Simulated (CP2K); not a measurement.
# C3H4ClN (SMILES ClC1=NCC1) at GFN2-xTB

Aim: the vertical ionisation energy of C3H4ClN at GFN2-xTB, from 2 runs. 

Program for the calculation: CP2K 2026.2.

1 further run of the same task is left out (set aside as unsound or not needed).

### Step 1. Starting point

The species is C3H4ClN (9 atoms), meant as a singlet with charge 0. As SMILES, `ClC1=NCC1`. Geometry: relaxed at PBE0-D4/def2-TZVP.

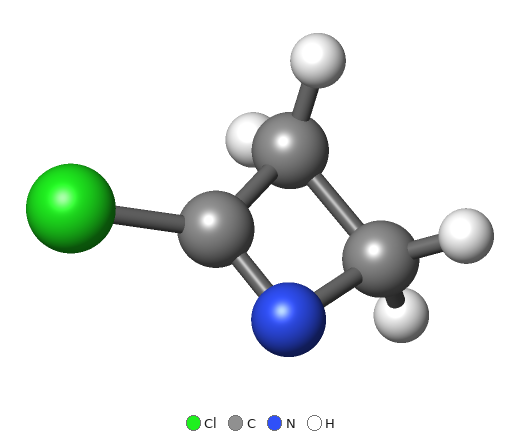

Viewed from a chosen angle; chlorine green, carbon grey, nitrogen blue, hydrogen white.

### Step 2. Energy and gradient at GFN2-xTB

molecule.xyz

```xyz
9

Cl    -1.062000    -2.393100    -0.798600
C     -0.213200    -0.959500    -0.414300
N      0.962000    -0.636800    -0.777800
C      0.811700     0.641200    -0.020300
C     -0.613300     0.220600     0.404700
H      0.872200     1.513600    -0.672400
H      1.539900     0.726900     0.787400
H     -1.437900     0.813500     0.007800
H     -0.770900     0.027500     1.466300
```

mol.inp

```
&FORCE_EVAL
  METHOD QUICKSTEP
  &DFT
    &QS
      METHOD XTB
      EPS_DEFAULT 1.0E-10
      &XTB
        GFN_TYPE TBLITE
        &TBLITE
          METHOD GFN2
        &END
        CHECK_ATOMIC_CHARGES F
      &END
    &END
    &POISSON
      PERIODIC NONE
      POISSON_SOLVER ANALYTIC
    &END
    &SCF
      SCF_GUESS ATOMIC
      EPS_SCF 1.0E-06
      MAX_SCF 150
      ADDED_MOS 4
      &DIAGONALIZATION
        ALGORITHM STANDARD
      &END
      &MIXING
        METHOD DIRECT_P_MIXING
        ALPHA 0.4
      &END
    &END
    &PRINT
      &MOMENTS
        PERIODIC F
        REFERENCE COM
        MAX_MOMENT 1
      &END
      &MO ON
        ENERGIES T
        OCCUPATION_NUMBERS T
        NDIGITS 6
        &EACH
          QS_SCF 0
        &END
        ADD_LAST NUMERIC
      &END
      &HIRSHFELD OFF
      &END
    &END
  &END
  &SUBSYS
    &CELL
      ABC 11 11.9 10.3
      PERIODIC NONE
    &END
    &TOPOLOGY
      COORD_FILE_NAME molecule.xyz
      COORD_FILE_FORMAT XYZ
      &CENTER_COORDINATES
      &END
    &END
  &END
  &PRINT
    &FORCES ON
    &END
  &END
&END

&GLOBAL
  PROJECT_NAME mol
  RUN_TYPE ENERGY_FORCE
  PRINT_LEVEL MEDIUM
&END
```

Run with:

```sh
$ OMP_NUM_THREADS=1 cp2k.psmp mol.inp > mol.out
```

The log of the run:

```text
CP2K| version string:                                       CP2K version 2026.2
[...]
 GLOBAL| Method name                                                        CP2K
[...]
 GLOBAL| Run type                                                   ENERGY_FORCE
[...]
                             - Atoms:                                          9
[...]
                             - Spherical basis functions:                     29
[...]
 Number of electrons:                                                         28
[...]
  *** SCF run converged in    16 steps ***
[...]
  Fermi energy:                                                -0.29031371899246
[...]
 TB_DIPOLE| Moment [Debye]         -0.40163712       2.26608348       1.40484001
 TB_DIPOLE| Derivative [a.u.]       0.00000000       0.00000000       0.00000000
[...]
 ENERGY| Total FORCE_EVAL ( QS ) energy [hartree]            -15.884144935878972
 FORCES| Atomic forces [hartree/bohr]
 FORCES|   Atom     x               y               z               |f|
 FORCES|      1  2.35338619E-03  6.15798959E-03  2.23791399E-03   6.96186192E-03
 FORCES|      2 -1.31944794E-02 -1.67685175E-02 -2.98861634E-03   2.15455168E-02
 FORCES|      3  4.68161154E-04  1.30977394E-02  6.84318430E-03   1.47850981E-02
 FORCES|      4  7.84971791E-03  3.59937163E-03 -1.65464709E-03   8.79269039E-03
 FORCES|      5  3.75548235E-04 -3.71329144E-03 -2.14669888E-03   4.30556452E-03
 FORCES|      6  1.35513535E-05 -1.78784120E-03  7.45601770E-04   1.93713237E-03
 FORCES|      7 -1.04298830E-03 -5.58808210E-04 -1.54450292E-03   1.94565682E-03
 FORCES|      8  2.17568087E-03 -7.06230487E-04  5.53061097E-04   2.35334344E-03
 FORCES|      9  1.00142200E-03  6.79588171E-04 -2.04529594E-03   2.37653563E-03
 FORCES| Sum    -1.76941795E-16  1.20671702E-16 -5.68121938E-17
 FORCES| Total atomic force                                       2.21579971E-16
[...]
```

It took 0.44 s on 1 thread of Arm Neoverse N1, shared host; peak memory 0.14 GiB.

### Step 3. The doublet cation, same level

molecule.xyz is that of step 2.

molecule.inp

```
&GLOBAL
  PROJECT molecule
  RUN_TYPE ENERGY_FORCE
  PRINT_LEVEL MEDIUM
&END GLOBAL
&FORCE_EVAL
  METHOD QS
  &DFT
    CHARGE 1
    MULTIPLICITY 2
    SPIN_POLARIZED T
    # Quickstep
    &QS
      METHOD XTB
      EPS_DEFAULT 1.0E-10
      &XTB
        GFN_TYPE TBLITE
        &TBLITE
          METHOD GFN2
        &END TBLITE
        CHECK_ATOMIC_CHARGES F
      &END XTB
    &END QS
    &POISSON
      PERIODIC NONE
      POISSON_SOLVER ANALYTIC
    &END POISSON
    # SCF settings
    &SCF
      SCF_GUESS ATOMIC
      EPS_SCF 1.0E-06
      MAX_SCF 150
      ADDED_MOS 4
      &DIAGONALIZATION
        ALGORITHM STANDARD
      &END DIAGONALIZATION
      &MIXING
        METHOD DIRECT_P_MIXING
        ALPHA 0.4
      &END MIXING
      &SMEAR ON
        METHOD FERMI_DIRAC
        ELECTRONIC_TEMPERATURE [K] 300
      &END SMEAR
    &END SCF
    &PRINT
      &MOMENTS
        PERIODIC F
        REFERENCE COM
        MAX_MOMENT 1
      &END MOMENTS
      &MO ON
        ENERGIES T
        OCCUPATION_NUMBERS T
        NDIGITS 6
        &EACH
          QS_SCF 0
        &END EACH
        ADD_LAST NUMERIC
      &END MO
      &HIRSHFELD OFF
      &END HIRSHFELD
    &END PRINT
  &END DFT
  &SUBSYS
    &CELL
      ABC 11 11.9 10.3
      PERIODIC NONE
    &END CELL
    &TOPOLOGY
      COORD_FILE_NAME molecule.xyz
      COORD_FILE_FORMAT XYZ
      &CENTER_COORDINATES
      &END CENTER_COORDINATES
    &END TOPOLOGY
  &END SUBSYS
  &PRINT
    &FORCES ON
    &END FORCES
  &END PRINT
&END FORCE_EVAL
```

Run with:

```sh
$ OMP_NUM_THREADS=1 cp2k.psmp -i molecule.inp > molecule.out 2>&1
```

The log of the run:

```text
CP2K| version string:                                       CP2K version 2026.2
[...]
 GLOBAL| Method name                                                        CP2K
[...]
 GLOBAL| Run type                                                   ENERGY_FORCE
[...]
                             - Atoms:                                          9
[...]
                             - Spherical basis functions:                     29
[...]
 Number of electrons:                                                         14
[...]
  *** SCF run converged in    20 steps ***
[...]
  Fermi energy:                                                -0.64553167394577
[...]
 TB_DIPOLE| Moment [Debye]          0.21984784       3.91272502       2.00806291
 TB_DIPOLE| Derivative [a.u.]       0.00000000       0.00000000       0.00000000
[...]
 ENERGY| Total FORCE_EVAL ( QS ) energy [hartree]            -15.361151375336251
 FORCES| Atomic forces [hartree/bohr]
 FORCES|   Atom     x               y               z               |f|
 FORCES|      1  4.44357752E-03  1.46069778E-02  5.83457828E-03   1.63447694E-02
 FORCES|      2 -2.24059356E-02 -6.35495873E-02 -2.39887222E-02   7.15264622E-02
 FORCES|      3 -2.94478762E-02  3.78646267E-02  3.38722246E-02   5.87216738E-02
 FORCES|      4  1.95722451E-02  1.52917695E-02 -7.13841654E-04   2.48479488E-02
 FORCES|      5  2.11422282E-02  1.02936440E-03 -9.08629557E-03   2.30350640E-02
 FORCES|      6  1.33070453E-03 -2.33415083E-04 -4.66337007E-04   1.42924013E-03
 FORCES|      7  1.15753944E-03 -4.44656282E-05 -8.26246109E-04   1.42286942E-03
 FORCES|      8  1.38718627E-03 -1.63966418E-03 -3.86449993E-03   4.42121523E-03
 FORCES|      9  2.82033076E-03 -3.32560616E-03 -7.60860425E-04   4.42637894E-03
 FORCES| Sum     6.37510877E-17  2.22911967E-16 -1.60353501E-16
 FORCES| Total atomic force                                       2.81899258E-16
[...]
```

It took 0.53 s on 1 thread of Arm Neoverse N1, shared host; peak memory 0.14 GiB.

### Step 4. Outcome

Level: GFN2-xTB.

```
                                                  quantity         value
                             singlet C3H4ClN: total energy  -15.88414 Eh
singlet C3H4ClN: dipole moment (from atomic charges alone)        2.70 D
                              singlet C3H4ClN: HOMO energy     -10.90 eV
                              singlet C3H4ClN: LUMO energy      -7.00 eV
                            singlet C3H4ClN: HOMO–LUMO gap       3.90 eV
                 singlet C3H4ClN: largest force on an atom    1.108 eV/Å
                              doublet cation: total energy  -15.36115 Eh
        doublet cation: HOMO energy (highest over α and β)     -17.65 eV
         doublet cation: LUMO energy (lowest over α and β)     -17.48 eV
                  doublet cation: largest force on an atom    3.678 eV/Å
        vertical ionisation energy (to the doublet cation)     14.231 eV
```

In words: Removing an electron at fixed nuclei costs 14.23 eV (328 kcal/mol). The largest force (singlet C3H4ClN) is 1.11 eV/Å: the shape isn't a stationary point for this species at this level. No empirical shift is applied, and without it xTB methods put this difference several eV too high. The dipole (singlet C3H4ClN) comes from point charges on the atoms alone, without atomic dipoles, so it is partial.
